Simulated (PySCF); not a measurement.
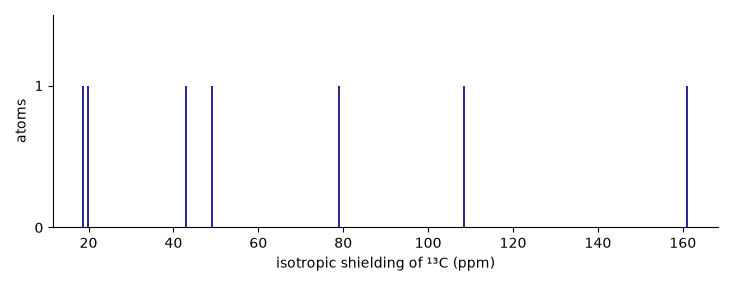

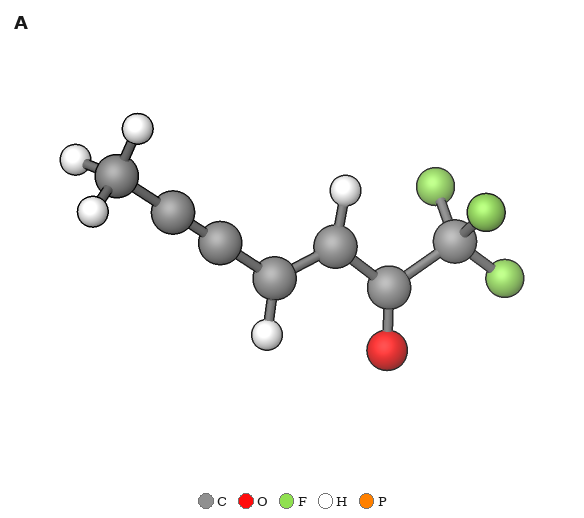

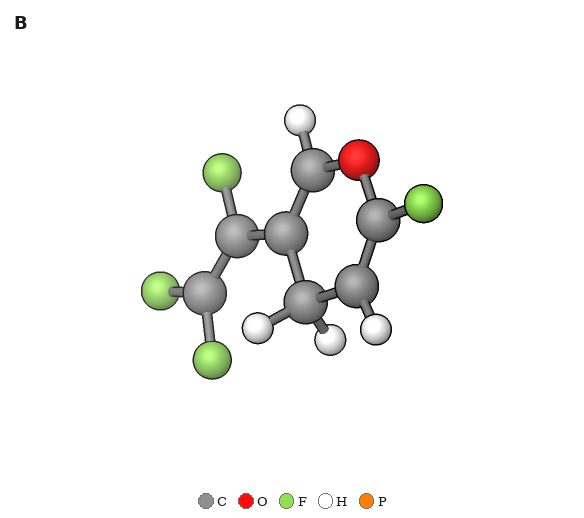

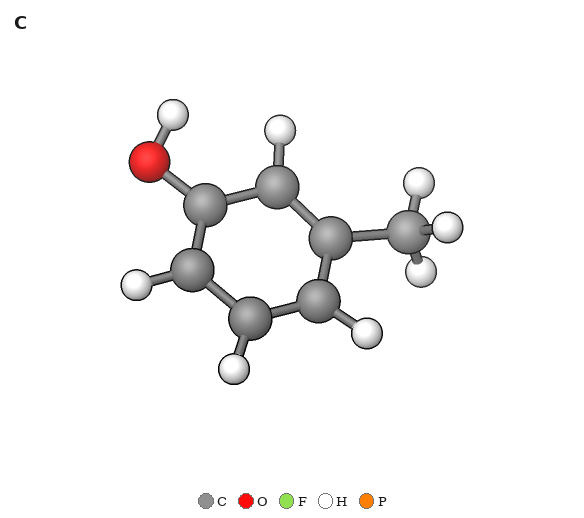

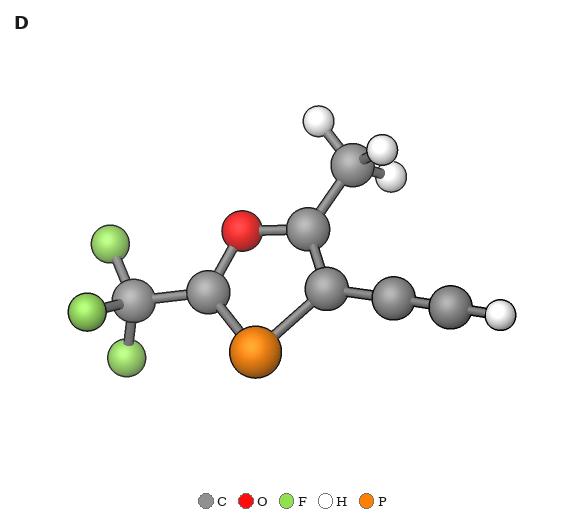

The sticks are computed shieldings of one of the molecules, for one fixed geometry (GFN2-xTB) with near-equal lines merged to their mean. Low shielding means a high chemical shift. Method: GIAO PBE0/pcSseg-1 NMR shielding, non-relativistic, gas phase (PySCF 2.14.0).

Match the spectrum to a structure.

Answer. B, `FC1=CCC(C(F)=C(F)F)=CO1`. Its 7 C atoms give lines at 18.8, 19.8, 42.9, 49.1, 79.0, 108.6, 161.1 ppm.

The geometry is semi-empirical. Around P such bond lengths and angles can be off by a tenth of an ångström or more and by several degrees, and values that hang on the shape move with them.

Time and hardware: 4 timed runs behind this (PBE0/pcSseg-1 NMR shielding; inputs of 16 atoms) took 16 to 63 s of wall time each, on one thread of Arm Neoverse V1 or Arm Neoverse V2. The hosts were shared with other jobs, which can slow a run.
